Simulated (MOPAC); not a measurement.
# Geometry relaxation of CH$_{6}$GeO (part 1 of 2)

- system: CH$_{6}$GeO
- method: PM6-DH+, closed shell, dispersion DH+ (MOPAC 23.2.5)

The atoms were displaced at random from an optimised geometry.

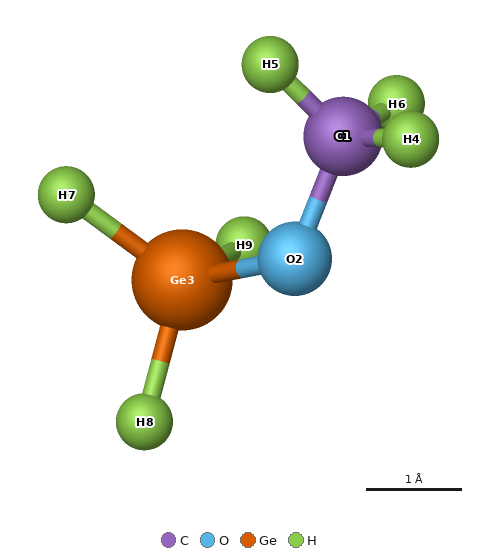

The structure as given in the input (ball-and-stick view, seen at a tilt; atoms are numbered from 1 in the order of the input). Sticks mark near contacts.

**The input (ch6geo.mop)**
```
PM6-DH+ DISP CYCLES=300 GNORM=0.02 MULLIK EF PRECISE THREADS=1 AUX(PRECISION=6)
CH6GeO optimise

C     -0.453767     0.926871    -0.873066
O     -0.671425    -0.384792    -0.449031
Ge     0.408920    -0.999985     0.829879
H     -1.196485     1.150484    -1.668185
H      0.550796     1.100755    -1.289330
H     -0.609830     1.657696    -0.054895
H      1.863238    -0.956641     0.349878
H     -0.045723    -2.458551     1.067911
H      0.255801    -0.128940     2.081268
```

Run on 1 thread of Arm Neoverse N1, 98 GiB of memory available, shared host.

Command:
```bash
mopac ch6geo.mop
```

**Log**
```
MOPAC v23.2.5
PM6-DH+ CALCULATION RESULTS

 *  PM6-DH+    - CORRECT DISPERSION AND HYDROGEN BOND TERMS USING PM6-DH+
 *  PRECISE    - TIGHTER CRITERIA TO BE USED
 *  EF         - USE EF ROUTINE FOR MINIMUM SEARCH
 *  THREADS=1  - MULTI-THREADING NOT USED
 *  CYCLES=    - DO A MAXIMUM OF 300 STEPS
 *  GNORM      - EXIT WHEN GRADIENT NORM DROPS BELOW 0.020
 *  AUX        - OUTPUT AUXILIARY INFORMATION
 *  DISP       - PRINT DISPERSION AND HYDROGEN BOND ENERGIES
 *  MULLIK     - THE MULLIKEN ANALYSIS TO BE PERFORMED
PM6-DH+ DISP CYCLES=300 GNORM=0.02 MULLIK EF PRECISE THREADS=1 AUX(PRECISION=6)
 CH6GeO optimise

   ATOM   CHEMICAL          X               Y               Z
  NUMBER   SYMBOL      (ANGSTROMS)     (ANGSTROMS)     (ANGSTROMS)

     1       C         -0.45376700  *   0.92687100  *  -0.87306600  *
     2       O         -0.67142500  *  -0.38479200  *  -0.44903100  *
     3      Ge          0.40892000  *  -0.99998500  *   0.82987900  *
     4       H         -1.19648500  *   1.15048400  *  -1.66818500  *
     5       H          0.55079600  *   1.10075500  *  -1.28933000  *
     6       H         -0.60983000  *   1.65769600  *  -0.05489500  *
     7       H          1.86323800  *  -0.95664100  *   0.34987800  *
     8       H         -0.04572300  *  -2.45855100  *   1.06791100  *
     9       H          0.25580100  *  -0.12894000  *   2.08126800  *

          CARTESIAN COORDINATES

    NO.       ATOM           X           Y           Z

     1         C         -0.4538      0.9269     -0.8731
     2         O         -0.6714     -0.3848     -0.4490
     3        Ge          0.4089     -1.0000      0.8299
     4         H         -1.1965      1.1505     -1.6682
     5         H          0.5508      1.1008     -1.2893
     6         H         -0.6098      1.6577     -0.0549
     7         H          1.8632     -0.9566      0.3499
     8         H         -0.0457     -2.4586      1.0679
     9         H          0.2558     -0.1289      2.0813

 "Third-Generation Hydrogen-Bonding Corrections for Semiempirical QM Methods and Force Fields"

           Empirical Formula: C H6 O Ge  =     9 atoms

      MOLECULAR POINT GROUP   :   Cs

      RHF CALCULATION, NO. OF DOUBLY OCCUPIED LEVELS = 10

          Geometry optimization using EF

          *********************************************
          *                                           *
          *                 WARNING                   *
          *                                           *
          *********************************************

          Dispersion parameters missing for Germanium

          *********************************************
          *                                           *
          *              END OF WARNING               *
          *                                           *
          *********************************************

          DIAGONAL MATRIX USED AS START HESSIAN
```

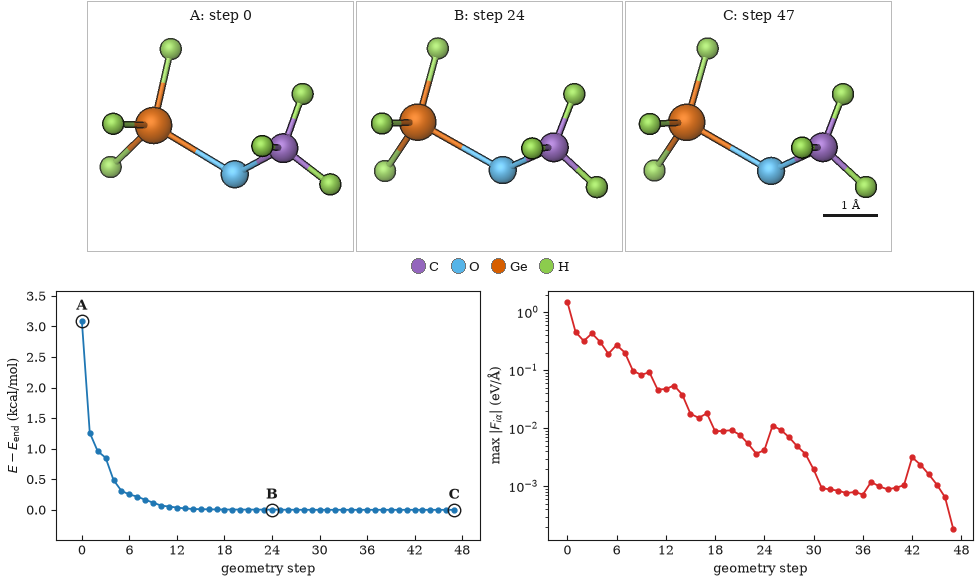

Frames of the relaxation (ball-and-stick view, seen at a tilt) above the curves, on which the letters mark them (steps are counted from 0).

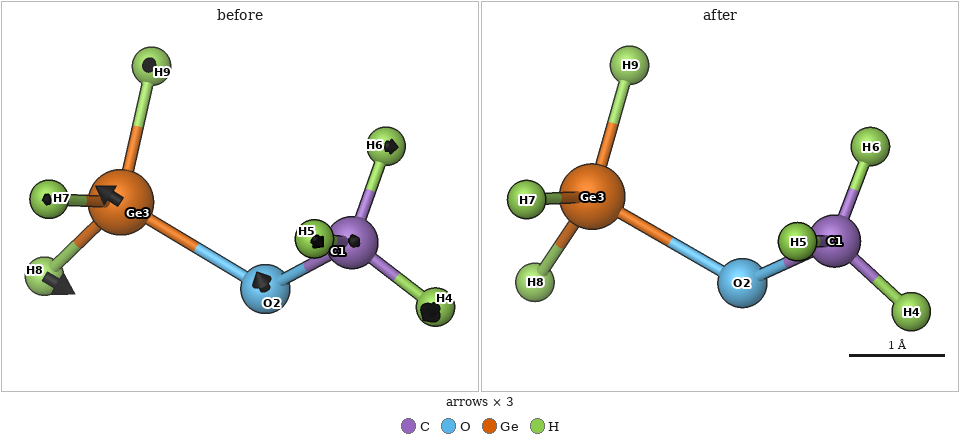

Before (left) and after (right) the relaxation, at one scale (ball-and-stick view, seen at a tilt). The black arrows give the displacements, magnified 3 times. The energy falls by 3.09 kcal/mol in 47 geometry steps. Largest force component: 1.5 eV/Å at the start, 0.00018 eV/Å at the end. The atom that moves furthest after the best rigid fit is H8 (0.13 Å). By element the largest moves are H 0.13 Å, Ge 0.11 Å, O 0.08 Å, C 0.04 Å. Among the contacts that change: O2–Ge3 1.784 → 1.839 Å, Ge3–H8 1.546 → 1.514 Å, Ge3–H7 1.532 → 1.515 Å, C1–O2 1.396 → 1.407 Å. Among the angles that change: O2–Ge3–H8 104.9° → 97.8°, H7–Ge3–H9 109.5° → 114.6°, C1–O2–Ge3 116.6° → 121.3°. (Atoms are counted from 1 in the order of the input.)

```
 CYCLE:     1 TIME:   0.000 TIME LEFT:  2.00D  GRAD.:    64.689 HEAT: -26.80976
 CYCLE:     2 TIME:   0.008 TIME LEFT:  2.00D  GRAD.:    26.682 HEAT: -28.64344
 CYCLE:     3 TIME:   0.004 TIME LEFT:  2.00D  GRAD.:    16.911 HEAT: -28.94451
 CYCLE:     4 TIME:   0.000 TIME LEFT:  2.00D  GRAD.:    22.893 HEAT: -29.05108
 CYCLE:     5 TIME:   0.004 TIME LEFT:  2.00D  GRAD.:    11.690 HEAT: -29.41648
 CYCLE:     6 TIME:   0.000 TIME LEFT:  2.00D  GRAD.:     7.859 HEAT: -29.59318
 CYCLE:     7 TIME:   0.004 TIME LEFT:  2.00D  GRAD.:    10.025 HEAT: -29.65285
 CYCLE:     8 TIME:   0.000 TIME LEFT:  2.00D  GRAD.:     9.078 HEAT: -29.68763
 CYCLE:     9 TIME:   0.004 TIME LEFT:  2.00D  GRAD.:     5.134 HEAT: -29.73964
 CYCLE:    10 TIME:   0.000 TIME LEFT:  2.00D  GRAD.:     3.798 HEAT: -29.78599
 CYCLE:    11 TIME:   0.004 TIME LEFT:  2.00D  GRAD.:     3.458 HEAT: -29.83440
 CYCLE:    12 TIME:   0.000 TIME LEFT:  2.00D  GRAD.:     2.628 HEAT: -29.84985
 CYCLE:    13 TIME:   0.004 TIME LEFT:  2.00D  GRAD.:     2.577 HEAT: -29.86637
 CYCLE:    14 TIME:   0.000 TIME LEFT:  2.00D  GRAD.:     2.643 HEAT: -29.88083
 CYCLE:    15 TIME:   0.004 TIME LEFT:  2.00D  GRAD.:     1.819 HEAT: -29.88967
 CYCLE:    16 TIME:   0.000 TIME LEFT:  2.00D  GRAD.:     1.079 HEAT: -29.89371
 CYCLE:    17 TIME:   0.004 TIME LEFT:  2.00D  GRAD.:     0.937 HEAT: -29.89527
 CYCLE:    18 TIME:   0.000 TIME LEFT:  2.00D  GRAD.:     0.802 HEAT: -29.89802
 CYCLE:    19 TIME:   0.004 TIME LEFT:  2.00D  GRAD.:     0.434 HEAT: -29.89874
 CYCLE:    20 TIME:   0.000 TIME LEFT:  2.00D  GRAD.:     0.362 HEAT: -29.89933
 CYCLE:    21 TIME:   0.004 TIME LEFT:  2.00D  GRAD.:     0.319 HEAT: -29.89955
 CYCLE:    22 TIME:   0.004 TIME LEFT:  2.00D  GRAD.:     0.334 HEAT: -29.89991
 CYCLE:    23 TIME:   0.000 TIME LEFT:  2.00D  GRAD.:     0.271 HEAT: -29.90005
 CYCLE:    24 TIME:   0.004 TIME LEFT:  2.00D  GRAD.:     0.245 HEAT: -29.90036
 CYCLE:    25 TIME:   0.000 TIME LEFT:  2.00D  GRAD.:     0.265 HEAT: -29.90055
 CYCLE:    26 TIME:   0.004 TIME LEFT:  2.00D  GRAD.:     0.588 HEAT: -29.90150
 CYCLE:    27 TIME:   0.000 TIME LEFT:  2.00D  GRAD.:     0.470 HEAT: -29.90194
 CYCLE:    28 TIME:   0.004 TIME LEFT:  2.00D  GRAD.:     0.444 HEAT: -29.90294
 CYCLE:    29 TIME:   0.000 TIME LEFT:  2.00D  GRAD.:     0.237 HEAT: -29.90325
 CYCLE:    30 TIME:   0.004 TIME LEFT:  2.00D  GRAD.:     0.156 HEAT: -29.90333
 CYCLE:    31 TIME:   0.000 TIME LEFT:  2.00D  GRAD.:     0.089 HEAT: -29.90341
 CYCLE:    32 TIME:   0.004 TIME LEFT:  2.00D  GRAD.:     0.037 HEAT: -29.90343
 CYCLE:    33 TIME:   0.000 TIME LEFT:  2.00D  GRAD.:     0.030 HEAT: -29.90343
 CYCLE:    34 TIME:   0.004 TIME LEFT:  2.00D  GRAD.:     0.033 HEAT: -29.90343
 CYCLE:    35 TIME:   0.000 TIME LEFT:  2.00D  GRAD.:     0.037 HEAT: -29.90344
 CYCLE:    36 TIME:   0.004 TIME LEFT:  2.00D  GRAD.:     0.041 HEAT: -29.90344
 CYCLE:    37 TIME:   0.000 TIME LEFT:  2.00D  GRAD.:     0.038 HEAT: -29.90345
 CYCLE:    38 TIME:   0.004 TIME LEFT:  2.00D  GRAD.:     0.064 HEAT: -29.90345
 CYCLE:    39 TIME:   0.000 TIME LEFT:  2.00D  GRAD.:     0.048 HEAT: -29.90346
 CYCLE:    40 TIME:   0.000 TIME LEFT:  2.00D  GRAD.:     0.044 HEAT: -29.90347
 CYCLE:    41 TIME:   0.004 TIME LEFT:  2.00D  GRAD.:     0.052 HEAT: -29.90347
 CYCLE:    42 TIME:   0.000 TIME LEFT:  2.00D  GRAD.:     0.063 HEAT: -29.90350
 CYCLE:    43 TIME:   0.004 TIME LEFT:  2.00D  GRAD.:     0.147 HEAT: -29.90350
 CYCLE:    44 TIME:   0.004 TIME LEFT:  2.00D  GRAD.:     0.145 HEAT: -29.90364
 CYCLE:    45 TIME:   0.000 TIME LEFT:  2.00D  GRAD.:     0.089 HEAT: -29.90370
 CYCLE:    46 TIME:   0.004 TIME LEFT:  2.00D  GRAD.:     0.058 HEAT: -29.90378
 CYCLE:    47 TIME:   0.000 TIME LEFT:  2.00D  GRAD.:     0.034 HEAT: -29.90380
 CYCLE:    48 TIME:   0.004 TIME LEFT:  2.00D  GRAD.:     0.011 HEAT: -29.90380

     GRADIENT =  0.01130 IS LESS THAN CUTOFF =  0.02000

 -------------------------------------------------------------------------------
 PM6-DH+ DISP CYCLES=300 GNORM=0.02 MULLIK EF PRECISE THREADS=1 AUX(PRECISION=6)
 CH6GeO optimise

     GEOMETRY OPTIMISED USING EIGENVECTOR FOLLOWING (EF).
     SCF FIELD WAS ACHIEVED

                              PM6-DH+ CALCULATION

          FINAL HEAT OF FORMATION =        -29.90380 KCAL/MOL =    -125.11749 KJ/MOL

          TOTAL ENERGY            =     -13264.50435 KCAL/MOL = ELECTRONIC ENERGY + CORE-CORE REPULSION
          ENERGY OF ATOMS         =      13234.76170 KCAL/MOL
                              SUM =        -29.74265 KCAL/MOL
          DISPERSION ENERGY       =         -0.16115 KCAL/MOL
                              SUM =        -29.90380 KCAL/MOL = FINAL HEAT OF FORMATION

          TOTAL ENERGY            =       -575.20335 EV
          ELECTRONIC ENERGY       =      -1578.02685 EV
          CORE-CORE REPULSION     =       1002.82350 EV
          COSMO AREA              =        109.63 SQUARE ANGSTROMS
          COSMO VOLUME            =         96.80 CUBIC ANGSTROMS

          GRADIENT NORM           =          0.01130          =       0.00377 PER ATOM
          IONIZATION POTENTIAL    =          9.706953 EV
          HOMO LUMO ENERGIES (EV) =         -9.707  0.521
          NO. OF FILLED LEVELS    =         10
          MOLECULAR WEIGHT        =        106.6478         POINT GROUP:  Cs

          MOLECULAR DIMENSIONS (Angstroms)

            Atom       Atom       Distance
            H     8    H     4     4.49880
            H     7    H     9     2.55011
            H     4    H     9     1.98545

          SCF CALCULATIONS        =         51

          WALL-CLOCK TIME         =      0.113 SECONDS
          COMPUTATION TIME        =      0.112 SECONDS

   ATOM   CHEMICAL          X               Y               Z
  NUMBER   SYMBOL      (ANGSTROMS)     (ANGSTROMS)     (ANGSTROMS)

     1       C         -0.47733306  *   0.97191768  *  -0.90858485  *
     2       O         -0.63720764  *  -0.34678669  *  -0.44617321  *
     3      Ge          0.44173714  *  -1.03331915  *   0.87578013  *
     4       H         -1.25736510  *   1.07251617  *  -1.68087059  *
     5       H          0.51170537  *   1.11923058  *  -1.35922224  *
     6       H         -0.65330240  *   1.69951684  *  -0.10695410  *
     7       H          1.85030897  *  -0.97790037  *   0.32089088  *
     8       H         -0.17318205  *  -2.41544983  *   0.94550209  *
     9       H          0.20615140  *  -0.15714562  *   2.08898792  *

                             CARTESIAN COORDINATES

   1    C       -0.477333063     0.971917676    -0.908584850
   2    O       -0.637207644    -0.346786687    -0.446173206
   3   Ge        0.441737139    -1.033319152     0.875780129
   4    H       -1.257365104     1.072516168    -1.680870591
   5    H        0.511705372     1.119230584    -1.359222241
   6    H       -0.653302400     1.699516843    -0.106954102
   7    H        1.850308971    -0.977900366     0.320890878
   8    H       -0.173182053    -2.415449831     0.945502085
   9    H        0.206151400    -0.157145620     2.088987924

           Empirical Formula: C H6 O Ge  =     9 atoms

      MOLECULAR POINT GROUP   :   Cs

                  EIGENVALUES
 -28.25035 -23.61490 -19.48614 -15.41110 -15.22865 -14.90141 -12.25884 -11.83820
 -10.60323  -9.70695   0.52116   2.69099   2.74927   3.02017   4.29970   5.77909
   5.78310   6.26226

              NET ATOMIC CHARGES AND DIPOLE CONTRIBUTIONS

  ATOM NO.   TYPE          CHARGE      No. of ELECS.   s-Pop       p-Pop
    1          C          -0.125316        4.1253     1.08404     3.04128
    2          O          -0.620645        6.6206     1.79705     4.82360
    3         Ge           0.225764        3.7742     1.19621     2.57803
    4          H           0.143105        0.8569     0.85689
    5          H           0.108987        0.8910     0.89101
    6          H           0.108987        0.8910     0.89101
    7          H           0.041577        0.9584     0.95842
    8          H           0.075972        0.9240     0.92403
    9          H           0.041569        0.9584     0.95843
 DIPOLE           X         Y         Z       TOTAL
 POINT-CHG.     2.075     0.433     1.730     2.736
 HYBRID        -0.183     0.080    -0.207     0.287
 SUM            1.892     0.513     1.523     2.482

          ATOMIC ORBITAL ELECTRON POPULATIONS

     Atom    s        px        py        pz
    1  C   1.08404   1.12438   0.83491   1.08199
    2  O   1.79705   1.74743   1.38460   1.69157
    3 Ge   1.19621   0.86430   0.92930   0.78443
    4  H   0.85689
    5  H   0.89101
    6  H   0.89101
    7  H   0.95842
    8  H   0.92403
    9  H   0.95843

           MULLIKEN POPULATION ANALYSIS

        MULLIKEN POPULATIONS AND CHARGES

      NO.  ATOM   POPULATION      CHARGE
        1    C     4.229004     -0.229004
        2    O     6.652854     -0.652854
        3   Ge     3.789030      0.210970
        4    H     0.814541      0.185459
        5    H     0.854126      0.145874
        6    H     0.854127      0.145873
        7    H     0.949272      0.050728
        8    H     0.907765      0.092235
        9    H     0.949282      0.050718

          Chemical-Potential Equalization

          Energy                    =                  NaN   kcal/mol
          Pot(1)                    =                  NaN   eV
          Dipole correction(1)      =                  NaN   au

 *                    *
 * JOB ENDED NORMALLY *
 *                    *

 TOTAL JOB TIME:             0.11 SECONDS

 == MOPAC DONE ==
```

**Trajectory as extended XYZ (Å, eV, eV/Å), 23 of the 48 frames kept, from step=0 to step=47**
```
9
Properties=species:S:1:pos:R:3:forces:R:3 step=0 energy=-1.16258
C    -0.4538    0.9269   -0.8731   -0.0753   1.1816  -0.2846
O    -0.6714   -0.3848   -0.4490   -0.5147   0.1620  -0.6805
Ge    0.4089   -1.0000    0.8299    1.0905  -1.1382   1.5042
H    -1.1965    1.1505   -1.6682    0.0699  -0.3525   0.2015
H     0.5508    1.1008   -1.2893   -0.0303  -0.2425  -0.0190
H    -0.6098    1.6577   -0.0549   -0.0693  -0.1738  -0.0662
H     1.8632   -0.9566    0.3499   -0.2988   0.0604  -0.1234
H    -0.0457   -2.4586    1.0679   -0.0308   0.5809  -0.2400
H     0.2558   -0.1289    2.0813   -0.1414  -0.0779  -0.2921
9
Properties=species:S:1:pos:R:3:forces:R:3 step=2 energy=-1.25515
C    -0.4614    0.9606   -0.8834    0.0164   0.0113  -0.2839
O    -0.6885   -0.3734   -0.4810    0.3182  -0.0385   0.2973
Ge    0.4250   -1.0203    0.8595    0.2773  -0.0388  -0.0538
H    -1.2069    1.1401   -1.6804    0.0288  -0.0816   0.1236
H     0.5461    1.0918   -1.3035   -0.0379  -0.0470  -0.0127
H    -0.6153    1.6571   -0.0594   -0.0991   0.1240   0.1076
H     1.8520   -0.9519    0.3287   -0.1461   0.0389  -0.1031
H    -0.0506   -2.4379    1.0492   -0.2054  -0.0613  -0.0962
H     0.2508   -0.1240    2.0639   -0.1521   0.0930   0.0212
```
